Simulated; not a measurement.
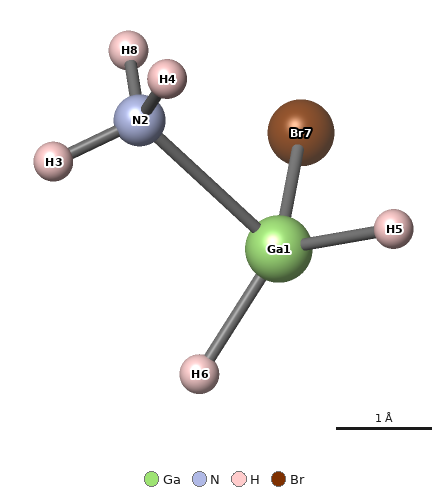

Figure 1. The structure as given in the input (ball-and-stick view, seen at a tilt; atoms are numbered from 1 in the order of the input). Sticks mark near contacts. Bond lengths as drawn: Br–Ga 2.39 Å, Ga–H 1.57 Å, Ga–N 2.15 Å and H–N 1.02 Å.

Molecular dynamics, with input and output: GaNH5Br (part 1 of 4)

The run: molecular dynamics of GaNH5Br. Method and program: RKS B3LYP-D4/def2-mTZVP.

It belongs to a series of runs on one base structure; here: dynamics from the highest image of the converged band. Figures and captions count atoms from 1; the log counts them from 0 in places.

### Input
```yaml
crystal:
  periodic: [false, false, false]
  atoms:
    - { symbol: Ga, position_ang: [-0.052597, 0.489291, 0.036387] }
    - { symbol: "N", position_ang: [-0.032917, 0.180476, 2.168752] }
    - { symbol: H, position_ang: [-0.801193, -0.399434, 2.497942] }
    - { symbol: H, position_ang: [0.835906, -0.222108, 2.512306] }
    - { symbol: H, position_ang: [1.419356, 0.110976, -0.356111] }
    - { symbol: H, position_ang: [-1.351184, -0.283029, -0.38909] }
    - { symbol: Br, position_ang: [-0.389516, 2.851112, 0.217944] }
    - { symbol: H, position_ang: [-0.137354, 1.104514, 2.58507] }
basis:
  gaussian: { orbitals: def2-mTZVP }
hamiltonian:
  xc: b3lyp
  dispersion: d4
md:
  timestep: 0.5
  n_steps: 200
  ensemble: nve
  temperature: 100.0
  initial_velocities: maxwell_boltzmann
  seed: 4485
```

Run as:
```bash
dft run input.yaml --threads 2 --pin off --max-ram 3072MiB --backend cpu --events-out ev --progress --plain --runs-dir out
```

### The program's output
```
Engine: dft, aarch64-unknown-linux-gnu
Functional definition: B3LYP
  parameter a0 = 0.2
  parameter ax = 0.72
  parameter ac = 0.81
  exchange = (1 - a0 - ax)*slater_x + ax*b88_x + a0*exact_x
  correlation = (1 - ac)*vwn_rpa_c + ac*lyp_c
1050 factors; integrals over basis functions are off by at most 5.0e-4 eV
mean field evaluation 1: about -123994.8012 eV, gradient 6.0e1 eV
mean field evaluation 2: about -123988.2962 eV, gradient 8.1e1 eV
mean field evaluation 4: about -124000.6995 eV, gradient 2.0e0 eV
mean field evaluation 8: about -124000.7165 eV, gradient 3.0e-2 eV
mean field -124000.71649120 eV, -4556.9422803470 hartree, gradient 5.9e-5 eV, S^2 0.000000; 0 other end points of the search recorded, 0 dependent functions left out
the calculation of the forces begins
reference -124000.71674679 eV, -4556.9422897401 hartree; 39, 39 occupied and 67, 67 virtual orbitals, 1050 factors
md step     0: t =     0.00 fs  T =   100.0 K  F+E_penalty+E_count = -124000.97394743 eV  E_kin = 0.077556 eV  conserved = -124000.89639143 eV  (24 SCF iters)
these checks for a lower state are left out or cut short: starts, cluster_reference, orbital_swaps, neighbouring_geometries, increment
1050 factors; integrals over basis functions are off by at most 5.0e-4 eV
mean field evaluation 16: about -124000.7143 eV, gradient 5.0e-1 eV
mean field -124000.71492585 eV, -4556.9422228216 hartree, gradient 2.2e-5 eV, S^2 0.000000; 0 other end points of the search recorded, 0 dependent functions left out
the calculation of the forces begins
reference -124000.71518137 eV, -4556.9422322118 hartree; 39, 39 occupied and 67, 67 virtual orbitals, 1050 factors
md step     1: t =     0.50 fs  T =    98.2 K  F+E_penalty+E_count = -124000.97251433 eV  E_kin = 0.076148 eV  conserved = -124000.89636630 eV  (23 SCF iters)
[... from here on the SCF iterations and repeated set-up lines of each step are left out, up to the last step ...]
md step     2: t =     1.00 fs  T =    93.2 K  F+E_penalty+E_count = -124000.96856729 eV  E_kin = 0.072279 eV  conserved = -124000.89628864 eV  (22 SCF iters)
md step     3: t =     1.50 fs  T =    86.6 K  F+E_penalty+E_count = -124000.96332974 eV  E_kin = 0.067141 eV  conserved = -124000.89618874 eV  (23 SCF iters)
md step     4: t =     2.00 fs  T =    80.3 K  F+E_penalty+E_count = -124000.95836007 eV  E_kin = 0.062251 eV  conserved = -124000.89610925 eV  (22 SCF iters)
md step     5: t =     2.50 fs  T =    75.8 K  F+E_penalty+E_count = -124000.95489500 eV  E_kin = 0.058811 eV  conserved = -124000.89608405 eV  (22 SCF iters)
md step     6: t =     3.00 fs  T =    73.8 K  F+E_penalty+E_count = -124000.95333132 eV  E_kin = 0.057211 eV  conserved = -124000.89612000 eV  (22 SCF iters)
md step     7: t =     3.50 fs  T =    73.4 K  F+E_penalty+E_count = -124000.95311990 eV  E_kin = 0.056926 eV  conserved = -124000.89619380 eV  (23 SCF iters)
md step     8: t =     4.00 fs  T =    73.3 K  F+E_penalty+E_count = -124000.95311984 eV  E_kin = 0.056854 eV  conserved = -124000.89626591 eV  (23 SCF iters)
md step     9: t =     4.50 fs  T =    72.1 K  F+E_penalty+E_count = -124000.95220424 eV  E_kin = 0.055902 eV  conserved = -124000.89630187 eV  (23 SCF iters)
md step    10: t =     5.00 fs  T =    69.0 K  F+E_penalty+E_count = -124000.94979600 eV  E_kin = 0.053508 eV  conserved = -124000.89628758 eV  (23 SCF iters)
md step    11: t =     5.50 fs  T =    64.3 K  F+E_penalty+E_count = -124000.94609563 eV  E_kin = 0.049863 eV  conserved = -124000.89623219 eV  (23 SCF iters)
md step    12: t =     6.00 fs  T =    59.0 K  F+E_penalty+E_count = -124000.94194892 eV  E_kin = 0.045788 eV  conserved = -124000.89616065 eV  (23 SCF iters)
md step    13: t =     6.50 fs  T =    54.6 K  F+E_penalty+E_count = -124000.93846323 eV  E_kin = 0.042361 eV  conserved = -124000.89610219 eV  (22 SCF iters)
md step    14: t =     7.00 fs  T =    52.2 K  F+E_penalty+E_count = -124000.93655003 eV  E_kin = 0.040470 eV  conserved = -124000.89607959 eV  (22 SCF iters)
md step    15: t =     7.50 fs  T =    52.2 K  F+E_penalty+E_count = -124000.93656089 eV  E_kin = 0.040458 eV  conserved = -124000.89610306 eV  (23 SCF iters)
md step    16: t =     8.00 fs  T =    54.1 K  F+E_penalty+E_count = -124000.93812654 eV  E_kin = 0.041960 eV  conserved = -124000.89616688 eV  (22 SCF iters)
md step    17: t =     8.50 fs  T =    56.7 K  F+E_penalty+E_count = -124000.94024777 eV  E_kin = 0.043997 eV  conserved = -124000.89625077 eV  (23 SCF iters)
md step    18: t =     9.00 fs  T =    58.4 K  F+E_penalty+E_count = -124000.94161840 eV  E_kin = 0.045293 eV  conserved = -124000.89632503 eV  (23 SCF iters)
md step    19: t =     9.50 fs  T =    57.7 K  F+E_penalty+E_count = -124000.94109367 eV  E_kin = 0.044734 eV  conserved = -124000.89635997 eV  (23 SCF iters)
md step    20: t =    10.00 fs  T =    53.9 K  F+E_penalty+E_count = -124000.93815158 eV  E_kin = 0.041814 eV  conserved = -124000.89633798 eV  (23 SCF iters)
md step    21: t =    10.50 fs  T =    47.6 K  F+E_penalty+E_count = -124000.93315802 eV  E_kin = 0.036894 eV  conserved = -124000.89626381 eV  (24 SCF iters)
md step    22: t =    11.00 fs  T =    40.1 K  F+E_penalty+E_count = -124000.92728274 eV  E_kin = 0.031116 eV  conserved = -124000.89616626 eV  (24 SCF iters)
md step    23: t =    11.50 fs  T =    33.5 K  F+E_penalty+E_count = -124000.92204829 eV  E_kin = 0.025961 eV  conserved = -124000.89608700 eV  (22 SCF iters)
md step    24: t =    12.00 fs  T =    29.2 K  F+E_penalty+E_count = -124000.91868790 eV  E_kin = 0.022628 eV  conserved = -124000.89606009 eV  (23 SCF iters)
md step    25: t =    12.50 fs  T =    27.8 K  F+E_penalty+E_count = -124000.91762349 eV  E_kin = 0.021530 eV  conserved = -124000.89609389 eV  (21 SCF iters)
md step    26: t =    13.00 fs  T =    28.6 K  F+E_penalty+E_count = -124000.91833541 eV  E_kin = 0.022168 eV  conserved = -124000.89616781 eV  (21 SCF iters)
md step    27: t =    13.50 fs  T =    30.2 K  F+E_penalty+E_count = -124000.91967752 eV  E_kin = 0.023433 eV  conserved = -124000.89624441 eV  (22 SCF iters)
md step    28: t =    14.00 fs  T =    31.2 K  F+E_penalty+E_count = -124000.92044987 eV  E_kin = 0.024160 eV  conserved = -124000.89628983 eV  (23 SCF iters)
md step    29: t =    14.50 fs  T =    30.5 K  F+E_penalty+E_count = -124000.91992585 eV  E_kin = 0.023638 eV  conserved = -124000.89628830 eV  (23 SCF iters)
md step    30: t =    15.00 fs  T =    28.2 K  F+E_penalty+E_count = -124000.91810615 eV  E_kin = 0.021861 eV  conserved = -124000.89624556 eV  (23 SCF iters)
md step    31: t =    15.50 fs  T =    25.1 K  F+E_penalty+E_count = -124000.91563884 eV  E_kin = 0.019456 eV  conserved = -124000.89618278 eV  (22 SCF iters)
md step    32: t =    16.00 fs  T =    22.4 K  F+E_penalty+E_count = -124000.91349399 eV  E_kin = 0.017368 eV  conserved = -124000.89612633 eV  (21 SCF iters)
md step    33: t =    16.50 fs  T =    21.2 K  F+E_penalty+E_count = -124000.91254971 eV  E_kin = 0.016451 eV  conserved = -124000.89609833 eV  (23 SCF iters)
md step    34: t =    17.00 fs  T =    22.1 K  F+E_penalty+E_count = -124000.91324140 eV  E_kin = 0.017131 eV  conserved = -124000.89611003 eV  (22 SCF iters)
md step    35: t =    17.50 fs  T =    24.8 K  F+E_penalty+E_count = -124000.91538232 eV  E_kin = 0.019224 eV  conserved = -124000.89615872 eV  (23 SCF iters)
md step    36: t =    18.00 fs  T =    28.3 K  F+E_penalty+E_count = -124000.91820788 eV  E_kin = 0.021980 eV  conserved = -124000.89622804 eV  (23 SCF iters)
md step    37: t =    18.50 fs  T =    31.4 K  F+E_penalty+E_count = -124000.92063679 eV  E_kin = 0.024345 eV  conserved = -124000.89629214 eV  (24 SCF iters)
md step    38: t =    19.00 fs  T =    32.7 K  F+E_penalty+E_count = -124000.92167890 eV  E_kin = 0.025355 eV  conserved = -124000.89632401 eV  (23 SCF iters)
md step    39: t =    19.50 fs  T =    31.7 K  F+E_penalty+E_count = -124000.92085546 eV  E_kin = 0.024549 eV  conserved = -124000.89630644 eV  (23 SCF iters)
md step    40: t =    20.00 fs  T =    28.6 K  F+E_penalty+E_count = -124000.91845969 eV  E_kin = 0.022218 eV  conserved = -124000.89624181 eV  (23 SCF iters)
md step    41: t =    20.50 fs  T =    25.0 K  F+E_penalty+E_count = -124000.91551060 eV  E_kin = 0.019356 eV  conserved = -124000.89615452 eV  (23 SCF iters)
md step    42: t =    21.00 fs  T =    22.3 K  F+E_penalty+E_count = -124000.91336941 eV  E_kin = 0.017287 eV  conserved = -124000.89608199 eV  (23 SCF iters)
md step    43: t =    21.50 fs  T =    22.1 K  F+E_penalty+E_count = -124000.91316214 eV  E_kin = 0.017106 eV  conserved = -124000.89605662 eV  (25 SCF iters)
md step    44: t =    22.00 fs  T =    24.7 K  F+E_penalty+E_count = -124000.91528311 eV  E_kin = 0.019194 eV  conserved = -124000.89608889 eV  (22 SCF iters)
md step    45: t =    22.50 fs  T =    29.7 K  F+E_penalty+E_count = -124000.91923414 eV  E_kin = 0.023072 eV  conserved = -124000.89616229 eV  (23 SCF iters)
md step    46: t =    23.00 fs  T =    35.6 K  F+E_penalty+E_count = -124000.92387541 eV  E_kin = 0.027632 eV  conserved = -124000.89624322 eV  (22 SCF iters)
md step    47: t =    23.50 fs  T =    40.8 K  F+E_penalty+E_count = -124000.92794118 eV  E_kin = 0.031643 eV  conserved = -124000.89629848 eV  (22 SCF iters)
md step    48: t =    24.00 fs  T =    44.2 K  F+E_penalty+E_count = -124000.93055569 eV  E_kin = 0.034246 eV  conserved = -124000.89630970 eV  (24 SCF iters)
md step    49: t =    24.50 fs  T =    45.4 K  F+E_penalty+E_count = -124000.93152593 eV  E_kin = 0.035248 eV  conserved = -124000.89627828 eV  (24 SCF iters)
md step    50: t =    25.00 fs  T =    45.3 K  F+E_penalty+E_count = -124000.93132773 eV  E_kin = 0.035106 eV  conserved = -124000.89622148 eV  (23 SCF iters)
md step    51: t =    25.50 fs  T =    44.7 K  F+E_penalty+E_count = -124000.93084023 eV  E_kin = 0.034676 eV  conserved = -124000.89616396 eV  (22 SCF iters)
md step    52: t =    26.00 fs  T =    44.9 K  F+E_penalty+E_count = -124000.93096073 eV  E_kin = 0.034832 eV  conserved = -124000.89612838 eV  (23 SCF iters)
md step    53: t =    26.50 fs  T =    46.6 K  F+E_penalty+E_count = -124000.93224532 eV  E_kin = 0.036117 eV  conserved = -124000.89612856 eV  (23 SCF iters)
md step    54: t =    27.00 fs  T =    49.7 K  F+E_penalty+E_count = -124000.93468967 eV  E_kin = 0.038524 eV  conserved = -124000.89616536 eV  (22 SCF iters)
md step    55: t =    27.50 fs  T =    53.5 K  F+E_penalty+E_count = -124000.93771694 eV  E_kin = 0.041491 eV  conserved = -124000.89622586 eV  (23 SCF iters)
md step    56: t =    28.00 fs  T =    56.9 K  F+E_penalty+E_count = -124000.94038338 eV  E_kin = 0.044097 eV  conserved = -124000.89628676 eV  (23 SCF iters)
md step    57: t =    28.50 fs  T =    58.6 K  F+E_penalty+E_count = -124000.94174662 eV  E_kin = 0.045425 eV  conserved = -124000.89632181 eV  (23 SCF iters)
md step    58: t =    29.00 fs  T =    58.0 K  F+E_penalty+E_count = -124000.94127605 eV  E_kin = 0.044964 eV  conserved = -124000.89631220 eV  (23 SCF iters)
md step    59: t =    29.50 fs  T =    55.3 K  F+E_penalty+E_count = -124000.93913943 eV  E_kin = 0.042883 eV  conserved = -124000.89625676 eV  (23 SCF iters)
md step    60: t =    30.00 fs  T =    51.6 K  F+E_penalty+E_count = -124000.93621285 eV  E_kin = 0.040037 eV  conserved = -124000.89617566 eV  (22 SCF iters)
md step    61: t =    30.50 fs  T =    48.6 K  F+E_penalty+E_count = -124000.93376308 eV  E_kin = 0.037660 eV  conserved = -124000.89610335 eV  (23 SCF iters)
md step    62: t =    31.00 fs  T =    47.5 K  F+E_penalty+E_count = -124000.93291595 eV  E_kin = 0.036844 eV  conserved = -124000.89607193 eV  (21 SCF iters)
md step    63: t =    31.50 fs  T =    49.1 K  F+E_penalty+E_count = -124000.93416161 eV  E_kin = 0.038067 eV  conserved = -124000.89609485 eV  (22 SCF iters)
md step    64: t =    32.00 fs  T =    52.8 K  F+E_penalty+E_count = -124000.93714814 eV  E_kin = 0.040988 eV  conserved = -124000.89616049 eV  (22 SCF iters)
md step    65: t =    32.50 fs  T =    57.5 K  F+E_penalty+E_count = -124000.94086119 eV  E_kin = 0.044623 eV  conserved = -124000.89623810 eV  (22 SCF iters)
md step    66: t =    33.00 fs  T =    61.6 K  F+E_penalty+E_count = -124000.94408594 eV  E_kin = 0.047790 eV  conserved = -124000.89629577 eV  (25 SCF iters)
md step    67: t =    33.50 fs  T =    63.9 K  F+E_penalty+E_count = -124000.94590733 eV  E_kin = 0.049594 eV  conserved = -124000.89631300 eV  (22 SCF iters)
md step    68: t =    34.00 fs  T =    64.1 K  F+E_penalty+E_count = -124000.94603574 eV  E_kin = 0.049748 eV  conserved = -124000.89628731 eV  (23 SCF iters)
md step    69: t =    34.50 fs  T =    62.7 K  F+E_penalty+E_count = -124000.94485342 eV  E_kin = 0.048621 eV  conserved = -124000.89623234 eV  (23 SCF iters)
md step    70: t =    35.00 fs  T =    60.6 K  F+E_penalty+E_count = -124000.94320752 eV  E_kin = 0.047037 eV  conserved = -124000.89617056 eV  (22 SCF iters)
md step    71: t =    35.50 fs  T =    59.2 K  F+E_penalty+E_count = -124000.94205882 eV  E_kin = 0.045934 eV  conserved = -124000.89612493 eV  (22 SCF iters)
md step    72: t =    36.00 fs  T =    59.3 K  F+E_penalty+E_count = -124000.94211993 eV  E_kin = 0.046008 eV  conserved = -124000.89611149 eV  (22 SCF iters)
md step    73: t =    36.50 fs  T =    61.2 K  F+E_penalty+E_count = -124000.94360040 eV  E_kin = 0.047466 eV  conserved = -124000.89613475 eV  (22 SCF iters)
md step    74: t =    37.00 fs  T =    64.4 K  F+E_penalty+E_count = -124000.94613623 eV  E_kin = 0.049950 eV  conserved = -124000.89618603 eV  (23 SCF iters)
md step    75: t =    37.50 fs  T =    67.9 K  F+E_penalty+E_count = -124000.94892784 eV  E_kin = 0.052682 eV  conserved = -124000.89624580 eV  (23 SCF iters)
md step    76: t =    38.00 fs  T =    70.6 K  F+E_penalty+E_count = -124000.95104752 eV  E_kin = 0.054757 eV  conserved = -124000.89629004 eV  (23 SCF iters)
md step    77: t =    38.50 fs  T =    71.6 K  F+E_penalty+E_count = -124000.95181414 eV  E_kin = 0.055515 eV  conserved = -124000.89629960 eV  (23 SCF iters)
md step    78: t =    39.00 fs  T =    70.7 K  F+E_penalty+E_count = -124000.95108805 eV  E_kin = 0.054819 eV  conserved = -124000.89626926 eV  (23 SCF iters)
md step    79: t =    39.50 fs  T =    68.5 K  F+E_penalty+E_count = -124000.94934683 eV  E_kin = 0.053135 eV  conserved = -124000.89621193 eV  (24 SCF iters)
md step    80: t =    40.00 fs  T =    66.2 K  F+E_penalty+E_count = -124000.94748234 eV  E_kin = 0.051328 eV  conserved = -124000.89615393 eV  (23 SCF iters)
md step    81: t =    40.50 fs  T =    64.8 K  F+E_penalty+E_count = -124000.94639372 eV  E_kin = 0.050271 eV  conserved = -124000.89612271 eV  (23 SCF iters)
md step    82: t =    41.00 fs  T =    65.0 K  F+E_penalty+E_count = -124000.94656651 eV  E_kin = 0.050434 eV  conserved = -124000.89613288 eV  (21 SCF iters)
md step    83: t =    41.50 fs  T =    66.6 K  F+E_penalty+E_count = -124000.94784669 eV  E_kin = 0.051667 eV  conserved = -124000.89617936 eV  (22 SCF iters)
md step    84: t =    42.00 fs  T =    68.7 K  F+E_penalty+E_count = -124000.94951560 eV  E_kin = 0.053275 eV  conserved = -124000.89624108 eV  (22 SCF iters)
md step    85: t =    42.50 fs  T =    70.0 K  F+E_penalty+E_count = -124000.95061416 eV  E_kin = 0.054323 eV  conserved = -124000.89629152 eV  (23 SCF iters)
md step    86: t =    43.00 fs  T =    69.7 K  F+E_penalty+E_count = -124000.95035356 eV  E_kin = 0.054043 eV  conserved = -124000.89631045 eV  (23 SCF iters)
md step    87: t =    43.50 fs  T =    67.2 K  F+E_penalty+E_count = -124000.94843239 eV  E_kin = 0.052141 eV  conserved = -124000.89629118 eV  (23 SCF iters)
md step    88: t =    44.00 fs  T =    63.1 K  F+E_penalty+E_count = -124000.94514595 eV  E_kin = 0.048905 eV  conserved = -124000.89624136 eV  (23 SCF iters)
md step    89: t =    44.50 fs  T =    58.1 K  F+E_penalty+E_count = -124000.94126961 eV  E_kin = 0.045091 eV  conserved = -124000.89617903 eV  (25 SCF iters)
md step    90: t =    45.00 fs  T =    53.7 K  F+E_penalty+E_count = -124000.93777781 eV  E_kin = 0.041652 eV  conserved = -124000.89612570 eV  (22 SCF iters)
md step    91: t =    45.50 fs  T =    50.8 K  F+E_penalty+E_count = -124000.93550590 eV  E_kin = 0.039407 eV  conserved = -124000.89609921 eV  (23 SCF iters)
md step    92: t =    46.00 fs  T =    50.0 K  F+E_penalty+E_count = -124000.93486893 eV  E_kin = 0.038761 eV  conserved = -124000.89610809 eV  (22 SCF iters)
md step    93: t =    46.50 fs  T =    51.0 K  F+E_penalty+E_count = -124000.93572859 eV  E_kin = 0.039580 eV  conserved = -124000.89614853 eV  (22 SCF iters)
md step    94: t =    47.00 fs  T =    53.2 K  F+E_penalty+E_count = -124000.93745449 eV  E_kin = 0.041249 eV  conserved = -124000.89620529 eV  (23 SCF iters)
md step    95: t =    47.50 fs  T =    55.3 K  F+E_penalty+E_count = -124000.93916514 eV  E_kin = 0.042909 eV  conserved = -124000.89625649 eV  (23 SCF iters)
md step    96: t =    48.00 fs  T =    56.5 K  F+E_penalty+E_count = -124000.94006951 eV  E_kin = 0.043788 eV  conserved = -124000.89628196 eV  (23 SCF iters)
md step    97: t =    48.50 fs  T =    56.1 K  F+E_penalty+E_count = -124000.93977848 eV  E_kin = 0.043506 eV  conserved = -124000.89627204 eV  (23 SCF iters)
md step    98: t =    49.00 fs  T =    54.4 K  F+E_penalty+E_count = -124000.93844970 eV  E_kin = 0.042216 eV  conserved = -124000.89623321 eV  (23 SCF iters)
md step    99: t =    49.50 fs  T =    52.2 K  F+E_penalty+E_count = -124000.93668563 eV  E_kin = 0.040500 eV  conserved = -124000.89618543 eV  (23 SCF iters)
md step   100: t =    50.00 fs  T =    50.4 K  F+E_penalty+E_count = -124000.93522259 eV  E_kin = 0.039070 eV  conserved = -124000.89615301 eV  (22 SCF iters)
md step   101: t =    50.50 fs  T =    49.5 K  F+E_penalty+E_count = -124000.93455760 eV  E_kin = 0.038406 eV  conserved = -124000.89615203 eV  (21 SCF iters)
md step   102: t =    51.00 fs  T =    49.7 K  F+E_penalty+E_count = -124000.93470068 eV  E_kin = 0.038518 eV  conserved = -124000.89618269 eV  (22 SCF iters)
md step   103: t =    51.50 fs  T =    50.2 K  F+E_penalty+E_count = -124000.93517072 eV  E_kin = 0.038941 eV  conserved = -124000.89623002 eV  (22 SCF iters)
md step   104: t =    52.00 fs  T =    50.2 K  F+E_penalty+E_count = -124000.93522470 eV  E_kin = 0.038953 eV  conserved = -124000.89627213 eV  (21 SCF iters)
md step   105: t =    52.50 fs  T =    48.9 K  F+E_penalty+E_count = -124000.93419886 eV  E_kin = 0.037909 eV  conserved = -124000.89628986 eV  (23 SCF iters)
md step   106: t =    53.00 fs  T =    45.8 K  F+E_penalty+E_count = -124000.93180800 eV  E_kin = 0.035534 eV  conserved = -124000.89627446 eV  (23 SCF iters)
```

Time and hardware: the B3LYP-D4/def2-mTZVP dynamics run behind this (8 atoms in its input) took 10 min of wall time on 2 threads of Arm Neoverse V1, with a peak memory of 0.25 GiB. The host was shared with other jobs. The program was a development build.
